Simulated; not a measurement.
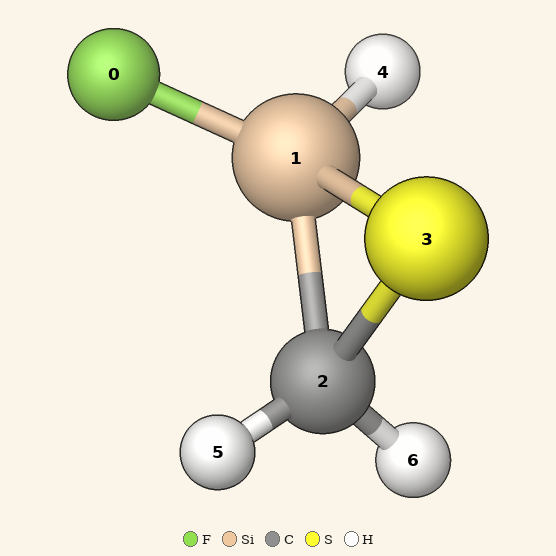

Starting geometry of the run. Atoms are numbered from 0, in the order of the input.

The calculation was set up as follows.

```yaml
crystal:
  periodic: [false, false, false]
  atoms:
    - {symbol: F, position_ang: [0.459243, -1.751701, -1.183024]}
    - {symbol: Si, position_ang: [-0.125605, -0.870448, 0.002839]}
    - {symbol: C, position_ang: [0.027273, 0.942771, -0.082401]}
    - {symbol: S, position_ang: [1.140944, 0.180708, 1.242221]}
    - {symbol: H, position_ang: [-1.309847, -1.565610, 0.529756]}
    - {symbol: H, position_ang: [0.598767, 1.394965, -0.887773]}
    - {symbol: H, position_ang: [-0.729574, 1.601314, 0.332683]}
basis:
  gaussian: {orbitals: "6-31G*"}
hamiltonian: {xc: {name: BLYP}, dispersion: d3bjatm}
md: {timestep: 0.5 fs, n_steps: 50, ensemble: nvt_nose_hoover, temperature: 500, initial_velocities: maxwell_boltzmann, seed: 263}
```

It was started with:

```sh
dft run in.yaml --threads 2 --pin off --events-out ev --progress --plain --max-ram 4352MiB
```

Output (its end):

```
mean field -22514.93466419 eV, -827.4085877382 hartree, gradient 1.3e-5 eV, S^2 0.000000; 1 other end points of the search recorded, 0 dependent functions left out
the calculation of the forces begins
reference -22514.93496226 eV, -827.4085986919 hartree; 24, 24 occupied and 50, 50 virtual orbitals, 839 factors
md step    50: t =    25.00 fs  T =   376.2 K  F+E_penalty+E_count = -22515.27638499 eV  E_kin = 0.243149 eV  conserved = -22515.03922672 eV  (27 SCF iters)
Total energy: -22515.27668306 eV, -827.4211566996 hartree
Atom 0 at     0.487845    -1.774569    -1.203727 Å, force    -0.216415     0.319857     0.391792 eV/Å
Atom 1 at    -0.166937    -0.882789     0.014359 Å, force    -0.083189     0.156328    -0.588110 eV/Å
Atom 2 at    -0.011339     1.022592    -0.114179 Å, force     0.372723    -1.433092    -0.207695 eV/Å
Atom 3 at     1.179459     0.174442     1.262984 Å, force    -0.631401     0.215327    -0.141354 eV/Å
Atom 4 at    -1.405745    -1.723563     0.433555 Å, force     0.773582     0.769312    -0.035255 eV/Å
Atom 5 at     0.599605     1.482383    -0.902591 Å, force    -0.011857    -0.221962     0.000538 eV/Å
Atom 6 at    -0.786904     1.694872     0.231225 Å, force    -0.203443     0.194231     0.580084 eV/Å
Dipole moment:    -0.361732     0.130657    -0.062508 e Å
```

Self-consistency was reached.

The run behind this (7 atoms in its input) took 69 s of wall time on 2 threads of Intel Xeon Platinum 8259CL. The host was shared, so the time is rough. The program was a development build.
